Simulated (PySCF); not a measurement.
# C4H10O2Si: NMR shielding calculation

C4H10O2Si, SMILES C=C(C)[Si](C)(O)O, computed with GIAO PBE0/pcSseg-1 NMR shielding, non-relativistic, gas phase (PySCF 2.14.0).

The geometry comes from this level: GFN2-xTB. Figures and captions count atoms from 1; the log counts them from 0 in places.

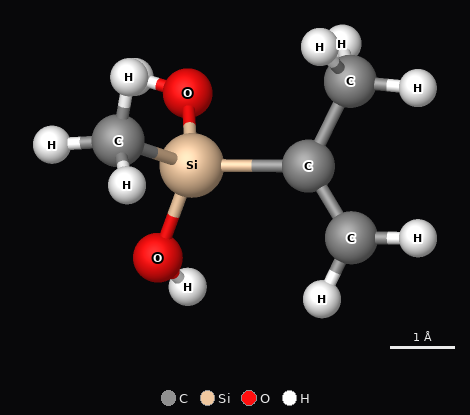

The input geometry (ball-and-stick view, seen at a tilt).

### Input file
```
{"job": {"kind": "nmr", "xc": "PBE0", "basis": "pcSseg-1"}, "charge": 0, "multiplicity": 1}
C      1.378775    -1.620419     0.415178
C      0.929136    -0.490824    -0.114874
C      1.868574     0.504736    -0.722906
Si    -0.909403    -0.049468    -0.127508
C     -1.403777     1.231095     1.180860
O     -1.877854    -1.326322     0.204183
O     -1.137868     0.493073    -1.657919
H      0.717147    -2.341736     0.865606
H      2.429333    -1.871849     0.427540
H      2.895598     0.145205    -0.710608
H      1.816278     1.444554    -0.175584
H      1.569483     0.707255    -1.748797
H     -2.475156     1.405806     1.167756
H     -0.908564     2.181427     1.008186
H     -1.141424     0.897257     2.178271
H     -1.774578    -2.144253    -0.275002
H     -1.982698     0.846494    -1.924293
```

The first line tells a small driver script what to run in PySCF; the rest is the geometry in Å.

Command:
```bash
OMP_NUM_THREADS=1 python <driver script> task.json out
```

### Log
```
coarse grid: 14344 points
cycle   1  E = -597.7054642325  dE =  7.613e-01  |g| = 1.012e+00  |ddm| = 3.648e+00
cycle   2  E = -597.5555568915  dE =  1.499e-01  |g| = 1.371e+00  |ddm| = 1.731e+00
cycle   3  E = -597.8947831758  dE = -3.392e-01  |g| = 1.113e-01  |ddm| = 1.115e+00
cycle   4  E = -597.8973023428  dE = -2.519e-03  |g| = 3.343e-02  |ddm| = 1.121e-01
cycle   5  E = -597.8975778461  dE = -2.755e-04  |g| = 4.993e-03  |ddm| = 2.818e-02
cycle   6  E = -597.8975815053  dE = -3.659e-06  |g| = 2.755e-03  |ddm| = 5.380e-03
final grid: 132896 points
cycle   7  E = -597.9580614451  dE = -2.609e-05  |g| = 1.154e-02  |ddm| = 2.326e-02
cycle   8  E = -597.9580275912  dE =  3.385e-05  |g| = 1.692e-02  |ddm| = 2.166e-02
cycle   9  E = -597.9580910510  dE = -6.346e-05  |g| = 1.833e-03  |ddm| = 1.321e-02
cycle  10  E = -597.9580918640  dE = -8.130e-07  |g| = 2.821e-04  |ddm| = 1.464e-03
cycle  11  E = -597.9580918776  dE = -1.361e-08  |g| = 1.532e-04  |ddm| = 3.316e-04
cycle  12  E = -597.9580918825  dE = -4.841e-09  |g| = 1.906e-05  |ddm| = 1.255e-04
cycle  13  E = -597.9580918825  dE = -5.798e-11  |g| = 6.317e-06  |ddm| = 1.994e-05
```

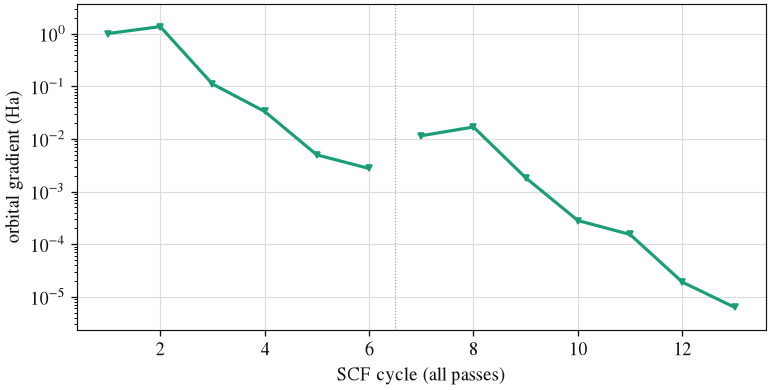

Convergence of the self-consistent field: orbital gradient against the SCF cycle. The dotted line marks the change from a coarse to the final integration grid. The first 6 cycles use a coarse grid, the final grid takes over at cycle 7, and the field converges after 13 cycles in all.

```
converged SCF energy = -597.9580918825

GIAO shielding tensors (ppm)
atom      isotropic    diamagn.    paramagn.     s11        s22        s33       span
  0 C       55.070     253.900    -198.830    -59.865     74.487    150.588    210.453
  1 C       31.468     266.794    -235.326    -84.472      7.897    170.977    255.449
  2 C      160.631     247.219     -86.589    146.505    150.338    185.049     38.544
  3 Si     368.645     881.106    -512.461    354.785    371.879    379.270     24.486
  4 C      188.476     257.000     -68.525    181.759    186.539    197.129     15.371
  5 O      279.203     389.916    -110.713    248.905    283.293    305.410     56.505
  6 O      272.436     389.873    -117.437    245.221    282.293    289.793     44.572
  7 H       26.243      33.033      -6.790     23.032     24.495     31.202      8.171
  8 H       25.812      31.453      -5.642     22.805     25.179     29.451      6.646
  9 H       29.968      30.313      -0.345     26.280     28.423     35.201      8.920
 10 H       29.819      30.805      -0.986     25.546     29.313     34.598      9.052
 11 H       29.311      29.975      -0.664     24.466     29.643     33.823      9.358
 12 H       31.615      30.004       1.611     27.466     28.833     38.546     11.080
 13 H       31.750      32.451      -0.701     27.248     29.775     38.228     10.979
 14 H       31.657      32.182      -0.525     27.485     29.045     38.440     10.956
 15 H       29.725      32.565      -2.841     22.294     23.825     43.054     20.760
 16 H       29.727      31.214      -1.487     22.500     24.033     42.648     20.147
```

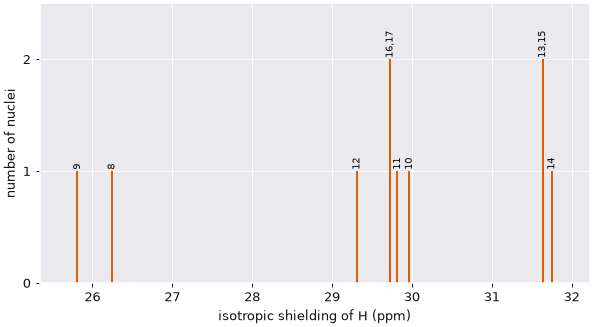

Isotropic shieldings of the hydrogen nuclei in this fixed geometry, labelled by atom number; shielding grows to the right, so chemical shift grows to the left. The least shielded is H9 (25.8 ppm), the most shielded H14 (31.8 ppm).

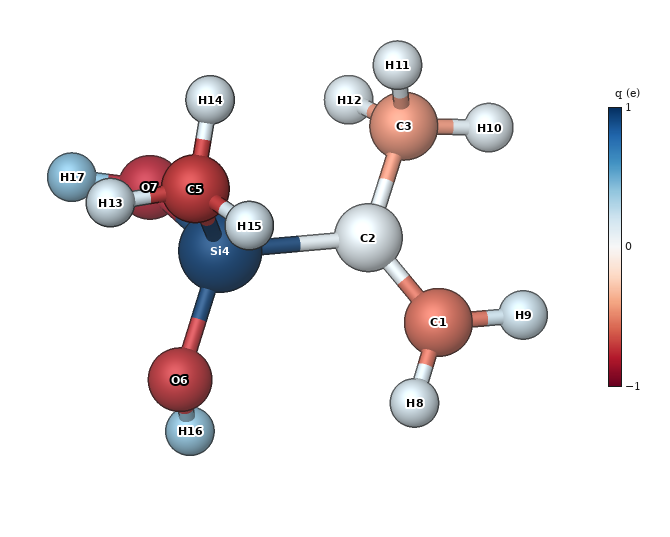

ESP-fitted charges, as the colour of each atom (ball-and-stick view, seen at a tilt; atoms are numbered from 1 in the order of the input). By element: C −0.71 to +0.12, Si +0.96, O −0.80 to −0.73 and H +0.14 to +0.47 e.

### Key numbers

```csv
quantity,value
outcome,converged
total energy,−597.958092 hartree
HOMO,−7.44 eV
LUMO,0.08 eV
dipole moment,0.70 D
"isotropic shielding, C",31.5 to 188.5 ppm
"isotropic shielding, Si",368.6 ppm
"isotropic shielding, O",272.4 to 279.2 ppm
"isotropic shielding, H",25.8 to 31.8 ppm
hardware,"1 CPU thread, shared host"
wall time,27 s
peak memory,0.8 GiB
```

Hardware: one thread of Arm Neoverse V1. The machine was shared with other jobs.
